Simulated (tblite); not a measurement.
Molecular dynamics of C₄H₇GeOP

System: C₄H₇GeOP.
Method: GFN2-xTB Langevin dynamics, gas phase (tblite 0.8.0).

It belongs to a series of runs on one base structure; here: H on Ge replaced by 2-furyl.

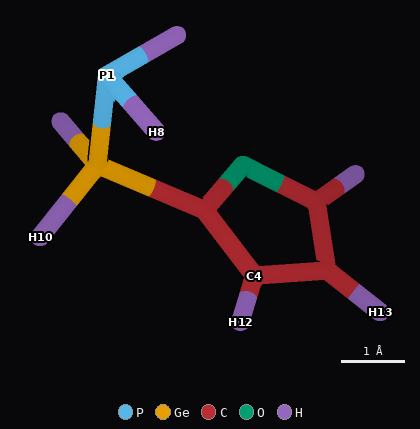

Figure 1. The starting structure (stick view, seen at a tilt; atoms are numbered from 1 in the order of the input). Sticks mark near contacts.

**Results in brief**

| quantity | value |
| --- | --- |
| outcome | finished |
| mean temperature over the second half | 292 K |
| trajectory | 41 frames kept, 1000 fs |
| hardware | 1 CPU thread, shared host |
| wall time | 29 s |
| peak memory | 0.18 GiB |

**Input file**
```
{"job": {"kind": "md", "xc": "GFN2-xTB", "basis": "xTB", "temperature": 300, "steps": 2000, "every": 50}, "charge": 0, "multiplicity": 1}
P      3.170991     0.321073     0.553473
Ge     1.547311    -1.012766    -0.386819
C     -0.251995    -0.298240    -0.222332
C     -1.019677     0.592885    -0.915434
C     -2.235252     0.714449    -0.203498
C     -2.115733    -0.104028     0.876387
O     -0.923184    -0.714857     0.876543
H      2.685793     1.453583    -0.090648
H      2.400609     0.566177     1.684049
H      1.836409    -1.235250    -1.849103
H      1.515161    -2.370225     0.258858
H     -0.747389     1.091665    -1.824707
H     -3.077045     1.324959    -0.461089
H     -2.786676    -0.329896     1.682155
```

The first line tells a small driver script what to run in tblite; the rest is the geometry in Å.

Run as:
```bash
OMP_NUM_THREADS=1 python <driver script> task.json out
```

**Log**
```
t/fs     T/K      E/eV
    0.0   232.4   -561.21684
   25.0   121.2   -560.88245
   50.0   245.1   -560.97843
   75.0   274.6   -560.98432
  100.0   175.4   -560.93240
  125.0   158.9   -560.81526
  150.0   172.6   -560.83247
  175.0   294.0   -560.80920
  200.0   312.4   -560.65157
  225.0   359.3   -560.73038
  250.0   438.9   -560.68863
  275.0   311.4   -560.69615
  300.0   324.9   -560.71229
  325.0   261.8   -560.62150
  350.0   264.7   -560.52504
  375.0   340.1   -560.74045
  400.0   300.0   -560.74500
  425.0   235.0   -560.73653
  450.0   235.7   -560.74368
  475.0   200.3   -560.68212
  500.0   212.9   -560.79500
  525.0   155.6   -560.72623
  550.0   133.0   -560.72624
  575.0   272.8   -560.89404
  600.0   344.1   -560.81451
  625.0   241.8   -560.59204
  650.0   303.9   -560.71222
  675.0   344.1   -560.76044
  700.0   371.1   -560.67673
  725.0   248.0   -560.49363
  750.0   340.2   -560.65638
  775.0   413.8   -560.80873
  800.0   317.3   -560.51852
  825.0   259.9   -560.47865
  850.0   368.8   -560.73614
  875.0   401.5   -560.91600
  900.0   185.3   -560.59747
  925.0   324.5   -560.90344
  950.0   274.7   -560.82191
  975.0   312.2   -560.75234
 1000.0   314.9   -560.66884
```

**Trajectory as extended XYZ (Å, eV, eV/Å), 15 of the 41 frames kept, from step=0 to step=40**
```
14
Properties=species:S:1:pos:R:3:forces:R:3 step=0 time_fs=0.0 energy=-561.21684 temperature=232.4
P     3.1710    0.3211    0.5535    0.0012   0.0030   0.0092
Ge    1.5473   -1.0128   -0.3868   -0.0025   0.0005  -0.0017
C    -0.2520   -0.2982   -0.2223   -0.0018   0.0045   0.0001
C    -1.0197    0.5929   -0.9154   -0.0012  -0.0018  -0.0052
C    -2.2353    0.7144   -0.2035    0.0033  -0.0006  -0.0011
C    -2.1157   -0.1040    0.8764   -0.0038   0.0013   0.0005
O    -0.9232   -0.7149    0.8765   -0.0010   0.0063   0.0024
H     2.6858    1.4536   -0.0906    0.0056   0.0013   0.0047
H     2.4006    0.5662    1.6840    0.0015  -0.0040  -0.0078
H     1.8364   -1.2352   -1.8491   -0.0023   0.0007  -0.0011
H     1.5152   -2.3702    0.2589    0.0005  -0.0012  -0.0018
H    -0.7474    1.0917   -1.8247   -0.0024  -0.0028  -0.0051
H    -3.0770    1.3250   -0.4611    0.0048  -0.0060   0.0041
H    -2.7867   -0.3299    1.6822   -0.0020  -0.0013   0.0029
14
Properties=species:S:1:pos:R:3:forces:R:3 step=3 time_fs=75.0 energy=-560.98432 temperature=274.6
P     3.1031    0.4422    0.4072    0.7117  -0.4207   0.2098
Ge    1.4651   -0.9885   -0.3189   -0.4740  -0.6674   0.4478
C    -0.3211   -0.2629   -0.1041    0.4205  -0.0901  -0.4793
C    -1.0604    0.6257   -0.8007   -1.7240   1.2281  -0.1959
C    -2.3585    0.6535   -0.1643    0.7225   0.4452  -0.7793
C    -2.2807   -0.2540    0.8282   -0.2672   0.1584   0.4321
O    -1.0637   -0.8048    0.8741   -0.0367  -0.3202   0.4387
H     2.6564    1.5498   -0.2412   -0.2985   0.3645  -0.5500
H     2.3904    0.8224    1.5165   -0.1990  -0.1028   0.3530
H     1.5276   -1.4249   -1.7562    0.2272   0.0349  -0.0891
H     1.3561   -2.3206    0.5021    0.2528   0.6413  -0.3378
H    -0.9037    1.3185   -1.6269    0.5966  -0.6418   0.3312
H    -3.1546    1.3224   -0.4597    0.0905  -0.4016   0.2028
H    -2.9824   -0.5008    1.5992   -0.0223  -0.2277   0.0162
14
Properties=species:S:1:pos:R:3:forces:R:3 step=6 time_fs=150.0 energy=-560.83247 temperature=172.6
P     3.2529    0.4393    0.2961   -0.3469   0.1388  -0.5314
Ge    1.4929   -0.9600   -0.2266    0.6646   0.1964  -1.1650
C    -0.3538   -0.3961   -0.0975    0.9500   1.1584  -1.9747
C    -1.1482    0.5298   -0.7336   -0.5122  -0.3580  -0.2910
C    -2.3792    0.4962   -0.0026    0.7303   0.3862  -0.9138
C    -2.2408   -0.4724    0.9285    0.1574   0.3284   1.2008
O    -0.9770   -0.9516    0.8924   -1.3370  -0.9927   1.5824
H     2.9418    1.2384   -0.8179    0.1814   0.0159   0.3546
H     2.4611    1.1750    1.1576   -0.0054   0.1903   0.0550
H     1.7556   -1.5038   -1.6763   -0.1317   0.1554   0.6687
H     1.6923   -2.0507    0.7169   -0.1726  -0.8397   0.4365
H    -1.0346    1.0122   -1.7154    0.3100  -0.1287   1.0186
H    -3.1355    1.2168   -0.1984   -0.6300  -0.2049   0.0703
H    -2.8417   -0.7483    1.7912    0.1420  -0.0458  -0.5108
14
Properties=species:S:1:pos:R:3:forces:R:3 step=9 time_fs=225.0 energy=-560.73038 temperature=359.3
P     3.3593    0.4534    0.1390    0.2682  -0.2909   0.4680
Ge    1.5942   -1.0312   -0.1260   -0.1430   0.7040  -0.0570
C    -0.2329   -0.2860   -0.1341    0.4676  -1.9273   1.7312
C    -1.2198    0.4108   -0.6627   -3.2538   1.1800  -0.7844
C    -2.4896    0.0319    0.0248    1.8166   0.6472  -0.5386
C    -2.1070   -0.8604    0.9589    0.0369  -0.1371   0.2014
O    -0.7953   -1.0802    0.8779    0.6821   0.0061  -0.0522
H     3.4029    0.9009   -1.1671   -0.2612  -0.0176  -0.1179
H     2.5546    1.4787    0.5778   -0.1220   0.1893  -0.0195
H     1.8252   -1.5969   -1.4826   -0.0128  -0.4359  -0.3009
H     1.4268   -2.1126    0.9309    0.2644   0.2134  -0.3017
H    -1.2459    1.1481   -1.4684    0.3412  -0.4497   0.4136
H    -3.4543    0.4552   -0.1332   -0.0972   0.0314  -0.1679
H    -2.6068   -1.4140    1.7519    0.0131   0.2871  -0.4740
14
Properties=species:S:1:pos:R:3:forces:R:3 step=11 time_fs=275.0 energy=-560.69615 temperature=311.4
P     3.4342    0.4074   -0.0139   -0.6288  -0.0743  -0.2112
Ge    1.6147   -1.0389   -0.1433    0.5884  -0.2660   1.1381
C    -0.2634   -0.5643    0.1487    0.6525  -0.3996  -0.6722
C    -1.1166    0.1263   -0.6252   -0.5212   0.5594  -0.8471
C    -2.4493   -0.0815   -0.1487    0.7926   1.5214  -1.5818
C    -2.2972   -0.9368    0.8557    1.6190  -0.7547   1.0778
O    -0.9534   -1.2553    1.0517   -1.5597   0.1237   0.2853
H     3.1781    0.8730   -1.2921    0.1963  -0.0207  -0.1863
H     2.6138    1.3977    0.4673    0.0180   0.3125   0.3522
H     1.8766   -1.8872   -1.3305   -0.2550  -0.1860  -0.4907
H     1.8598   -2.0415    0.9873   -0.1029   0.1310  -0.1313
H    -0.8937    0.6639   -1.5195    0.2584   0.3836  -0.0728
H    -3.1998    0.5368   -0.6419   -0.2446  -0.9194   0.7409
H    -2.9259   -1.3900    1.5560   -0.8129  -0.4111   0.5991
14
Properties=species:S:1:pos:R:3:forces:R:3 step=14 time_fs=350.0 energy=-560.52504 temperature=264.7
P     3.3114    0.4132   -0.2117    0.9364   0.3067   0.1643
Ge    1.6517   -1.0943   -0.0940   -0.8817   0.3272   0.4100
C    -0.2312   -0.6462   -0.0259   -1.0151  -0.2256   1.8838
C    -1.2129   -0.0272   -0.7214   -1.2184  -1.3425  -0.0445
C    -2.4589   -0.3017   -0.0478    0.4599   1.7684  -0.1304
C    -2.1038   -0.8549    1.1663   -1.6029   0.6778  -2.5391
O    -0.8294   -1.1286    1.1540    1.9445  -0.1524   0.2038
H     2.8129    1.3510   -1.1102   -0.3490  -0.2296   0.1068
H     2.8891    1.0922    0.9034   -0.0405   0.2832   0.1767
H     1.7078   -1.7580   -1.3604    0.2071  -0.8648  -1.3278
H     1.7294   -2.1605    0.9332    0.2595  -0.0248   0.2401
H    -1.1612    0.2207   -1.7435    0.1943   0.7062  -0.6182
H    -3.3970    0.1762   -0.3973    0.7424  -0.8273   0.5697
H    -2.8589   -1.1806    1.8352    0.3636  -0.4025   0.9048
14
Properties=species:S:1:pos:R:3:forces:R:3 step=17 time_fs=425.0 energy=-560.73653 temperature=235.0
P     3.2991    0.5360   -0.2526   -0.3442  -0.0048  -0.8202
Ge    1.7524   -1.1968   -0.1415   -0.4014   1.5220   1.4836
C    -0.1230   -0.6133    0.1595   -1.0882  -0.1440  -0.6082
C    -1.1662   -0.1727   -0.6654   -0.1055  -1.1169   4.2373
C    -2.3105   -0.1762    0.2164    0.1091   0.1698  -0.1553
C    -1.9168   -0.6258    1.4669   -1.1359   0.5261  -1.1560
O    -0.6244   -0.8709    1.4026    1.5660  -0.4823   0.3214
H     2.4293    1.1915   -1.1426    0.4059  -0.1583  -0.1081
H     2.8192    1.3753    0.7102   -0.2289  -0.0511   0.6575
H     1.8871   -2.0093   -1.3008   -0.0075  -0.7244  -1.4672
H     2.1362   -2.1363    0.9345   -0.0542  -0.1864   0.4622
H    -1.1929    0.0055   -1.6698    0.1768   0.5431  -1.8789
H    -3.2895    0.1864   -0.0688    0.2006  -0.2718   0.1172
H    -2.5057   -0.8511    2.3893    0.9074   0.3790  -1.0852
14
Properties=species:S:1:pos:R:3:forces:R:3 step=20 time_fs=500.0 energy=-560.79500 temperature=212.9
P     3.3488    0.5835   -0.2209    0.3020  -0.4877  -1.3588
Ge    1.8477   -1.1189   -0.0103   -0.4236  -1.1729   0.6435
C    -0.0725   -0.7224    0.2540   -0.7857   0.9473  -1.2906
C    -1.0446   -0.0530   -0.4950   -0.8210  -1.3406   2.9837
C    -2.1849    0.0301    0.4172    1.0186  -0.0511  -0.4947
C    -1.7952   -0.5298    1.6157   -0.4085   0.9036  -0.3722
O    -0.5374   -0.9676    1.4904    0.5037  -0.1164   0.5759
H     2.5963    1.1401   -1.2961    0.3025  -0.0824   0.5290
H     2.6499    1.1941    0.7320   -0.6295   0.9943   0.9079
H     2.1323   -2.2408   -1.0187   -0.2317   0.2943  -0.0081
H     1.9985   -1.8978    1.3143    0.2699   0.2641  -0.2486
H    -1.0673    0.1852   -1.5158    0.2033   0.3145  -0.6888
H    -3.1351    0.4677    0.1613    0.1401  -0.0799   0.1567
H    -2.2632   -0.4896    2.6312    0.5598  -0.3871  -1.3350
14
Properties=species:S:1:pos:R:3:forces:R:3 step=23 time_fs=575.0 energy=-560.89404 temperature=272.8
P     3.2795    0.5461   -0.2507    1.2181   0.2433  -1.1548
Ge    1.8317   -1.1265    0.0532    0.0978  -1.3913  -0.3097
C     0.0424   -0.5677    0.3936   -0.3510   0.2516  -0.9493
C    -0.8650    0.0500   -0.4094   -1.7561  -0.3108   0.6490
C    -2.1144    0.0454    0.3364    1.9925   0.0996  -0.3636
C    -1.8051   -0.5422    1.5273   -0.6491   0.3938  -0.6469
O    -0.5300   -0.9144    1.5410    0.2381  -0.5337   1.1610
H     2.9096    0.9353   -1.5647    0.1523  -0.4406   0.3968
H     2.3939    1.4288    0.2135   -0.7416   0.8609   0.6863
H     1.8424   -2.2844   -0.9969   -0.0252   0.5891   0.2620
H     2.2153   -1.8694    1.2891    0.1171  -0.0508   0.2565
H    -0.7989    0.3212   -1.4379    0.3112   0.2823  -0.1159
H    -2.9764    0.5486    0.0047   -0.7577   0.0409  -0.0474
H    -2.4422   -0.7691    2.3575    0.1538  -0.0344   0.1760
14
Properties=species:S:1:pos:R:3:forces:R:3 step=26 time_fs=650.0 energy=-560.71222 temperature=303.9
P     3.3472    0.7087   -0.4381    1.0498  -2.0250  -0.2817
Ge    1.8862   -1.0936    0.1941    0.4472  -0.2707  -0.5580
C     0.0117   -0.5808    0.4310   -1.1636   0.2906   0.8753
C    -0.8177    0.1582   -0.3592   -0.9115   0.5417   0.9646
C    -2.0661    0.4556    0.3680    2.1958  -0.7277  -0.7353
C    -1.8658   -0.2146    1.5528   -0.2188   0.6784  -0.4214
O    -0.6479   -0.7958    1.6290   -0.1174   0.0257  -0.5768
H     3.0888    0.6143   -1.8298   -0.2288   0.1102   0.6176
H     2.4387    1.6117   -0.1453   -1.3652   1.3009   0.1138
H     1.9370   -2.1432   -0.9866   -0.0767   0.4269   0.4976
H     2.3506   -1.9221    1.4130   -0.1712   0.3852  -0.2963
H    -0.4928    0.5350   -1.2927   -0.1778   0.2222  -0.6779
H    -2.8242    1.1303   -0.0506    0.3710  -0.8461   0.6890
H    -2.5244   -0.2777    2.4124    0.3673  -0.1124  -0.2107
14
Properties=species:S:1:pos:R:3:forces:R:3 step=29 time_fs=725.0 energy=-560.49363 temperature=248.0
P     3.4282    0.4245   -0.5415    0.1345  -1.1520  -0.6011
Ge    1.8452   -1.0731    0.3393    1.5110  -0.0625  -0.8820
C     0.0915   -0.3543    0.2843    1.0427   0.2761  -2.9004
C    -0.8974    0.2223   -0.4511    0.1646   0.3170   0.0472
C    -1.9950    0.3822    0.3948    0.3257  -0.2621   0.5855
C    -1.5649   -0.1687    1.5515   -0.7268  -0.1023   1.7140
O    -0.3010   -0.5729    1.4776   -1.8797  -0.6654   3.0135
H     2.6141    0.4119   -1.6864    0.4008  -0.3612  -0.0902
H     2.8285    1.5876   -0.3146   -0.6066   1.2132   0.8960
H     2.1350   -2.2499   -0.5959   -0.2508   0.0640   0.0704
H     1.8503   -1.6789    1.7122    0.2493   0.1256   0.0962
H    -0.8544    0.6044   -1.4077    0.2639   0.3691  -1.7024
H    -2.9175    0.8774    0.2675   -0.5075   0.0862  -0.3878
H    -2.0603   -0.3515    2.4849   -0.1210   0.1543   0.1411
14
Properties=species:S:1:pos:R:3:forces:R:3 step=31 time_fs=775.0 energy=-560.80873 temperature=413.8
P     3.4742    0.3779   -0.5259    0.0805  -0.5266  -0.2914
Ge    1.9530   -1.1564    0.3331   -0.1313   0.4013   1.1069
C     0.1432   -0.3721    0.5803   -1.2119  -0.0695   0.7522
C    -0.7441    0.2039   -0.2788   -0.9638   0.7673   0.2333
C    -1.9857    0.4347    0.4226    0.9264  -1.1130   0.0703
C    -1.8390   -0.1669    1.6326    1.7132   0.6506   0.1590
O    -0.5217   -0.5266    1.8066   -0.3127  -0.7054  -1.1739
H     2.5438    0.9685   -1.3624   -0.0895   0.0344  -0.0474
H     3.2265    1.2692    0.4844   -0.1534   0.2249   0.3068
H     2.0464   -2.5753   -0.2105   -0.2544   0.2659  -0.2060
H     2.2953   -1.4094    1.8137    0.0780   0.0643  -0.3058
H    -0.6216    0.5558   -1.2843    0.3580  -0.1816  -0.0849
H    -2.8833    0.8757    0.0775   -0.3043   0.1550  -0.4148
H    -2.5028   -0.2623    2.4765    0.2652   0.0323  -0.1042
14
Properties=species:S:1:pos:R:3:forces:R:3 step=34 time_fs=850.0 energy=-560.73614 temperature=368.8
P     3.4455    0.4161   -0.3031    0.0917   0.7127  -0.3224
Ge    1.9915   -1.1502    0.3369    0.7259  -1.9402   0.6282
C     0.1840   -0.7217    0.7125   -1.6465   1.3731  -0.5774
C    -0.5774   -0.0103   -0.2149    0.2699  -0.0779  -0.1744
C    -1.7909    0.3049    0.4064   -0.0616   0.6403   0.6358
C    -1.6742   -0.1042    1.7174   -0.1041  -0.2987  -1.6848
O    -0.5291   -0.7697    1.8600    0.7860  -0.1541   0.6357
H     2.3536    1.2659   -0.3109    0.1294   0.4129  -0.2859
H     3.7583    0.8239    0.9686    0.1532   0.0350   0.3521
H     1.7934   -2.0093   -0.8844    0.1075  -0.1742  -0.0732
H     2.6650   -2.0876    1.3974   -0.4562   0.3166  -0.3805
H    -0.3497    0.3351   -1.2283    0.1811  -0.5854   0.5610
H    -2.5633    0.9036   -0.0443   -0.0616  -0.1862   0.1947
H    -2.3951   -0.0901    2.4929   -0.1146  -0.0739   0.4910
14
Properties=species:S:1:pos:R:3:forces:R:3 step=37 time_fs=925.0 energy=-560.90344 temperature=324.5
P     3.2716    0.5840   -0.0807    0.4690  -0.4057  -0.8324
Ge    1.9944   -1.2850    0.2560    0.0959  -0.0176  -1.0528
C     0.2197   -0.4894    0.2604   -0.3603  -0.4811  -0.0960
C    -0.7756    0.0394   -0.5195    0.6152   0.2099  -0.8590
C    -1.8272    0.3993    0.3399   -0.7038  -0.1156   1.1632
C    -1.4407    0.0198    1.6086    0.9708  -0.3354  -1.2071
O    -0.1854   -0.5324    1.5410   -1.2928   0.5888   0.6290
H     2.4579    1.2552    0.7329   -0.7976   0.8733   0.6507
H     4.1178    0.3820    0.9544    0.6462  -0.1936   0.4425
H     2.2485   -2.1248   -1.0132   -0.2102   0.0402   0.3792
H     2.0504   -2.2029    1.4392    0.0352   0.0424   0.0966
H    -0.6876    0.1897   -1.6010   -0.2071  -0.0651   0.7102
H    -2.8126    0.8368    0.1478    0.7844  -0.2395  -0.2064
H    -1.9311    0.0261    2.5533   -0.0451   0.0990   0.1822
14
Properties=species:S:1:pos:R:3:forces:R:3 step=40 time_fs=1000.0 energy=-560.66884 temperature=314.9
P     3.3821    0.7814    0.3439   -0.7258  -0.6871  -1.2055
Ge    1.9841   -1.2101    0.1188    0.3837  -0.2063   0.0900
C     0.0835   -0.9014    0.4259   -0.9829   1.4956  -0.9241
C    -0.7954   -0.2711   -0.4823    1.0933  -0.3715   1.6628
C    -1.8164    0.3175    0.2975   -1.1383   0.9699  -1.1424
C    -1.5536    0.0245    1.5709    1.6021  -1.2424   2.4171
O    -0.3775   -0.6710    1.6819   -0.3556  -0.1382  -0.6908
H     3.3362    0.7604    1.6855   -0.1714  -0.0564   1.0862
H     4.5227    0.0084    0.3490    0.2127  -0.1458  -0.0773
H     2.0482   -1.8707   -1.3087    0.0696   0.3666   0.5952
H     2.3739   -2.3518    1.1125   -0.0132   0.3523  -0.3184
H    -0.5996   -0.2068   -1.5182   -0.1769  -0.0084  -0.5862
H    -2.6380    1.0053    0.0292    0.6341  -0.8720  -0.1999
H    -1.9619    0.0814    2.5781   -0.4313   0.5436  -0.7067
```

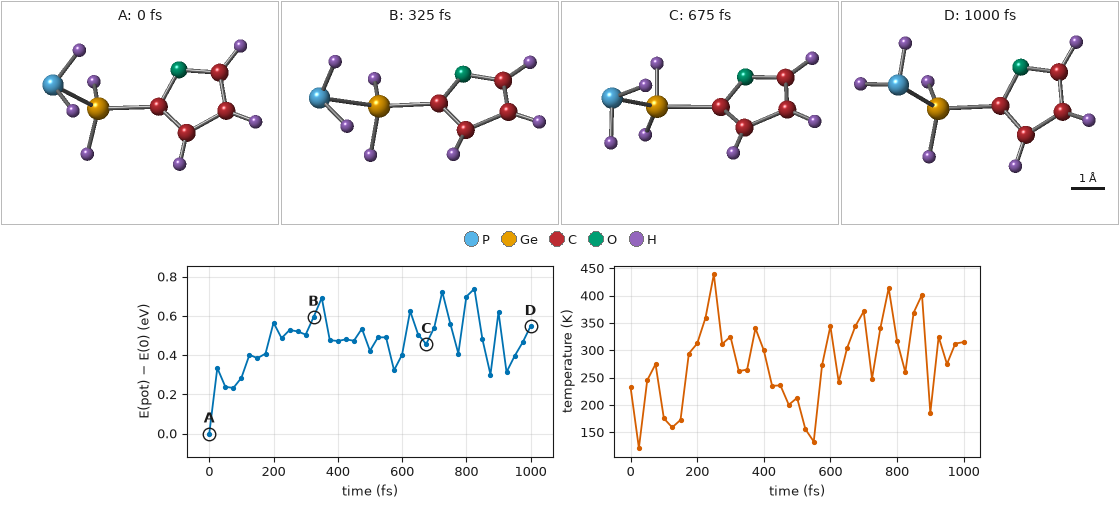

Figure 2. Frames of the molecular dynamics (ball-and-stick, seen at a tilt) above the curves, on which the letters mark them. The trajectory kept here has 41 frames over 1000 fs. The temperature starts at 232 K, ranges from 121 to 439 K and averages 292 K over the second half. The potential energy ends 0.548 eV above its first value. After an unweighted best fit of the last frame on the first, the root-mean-square displacement is 0.83 Å, and H8 has moved furthest (2.03 Å).

Hardware: one thread of AMD EPYC. The machine was shared with other jobs.
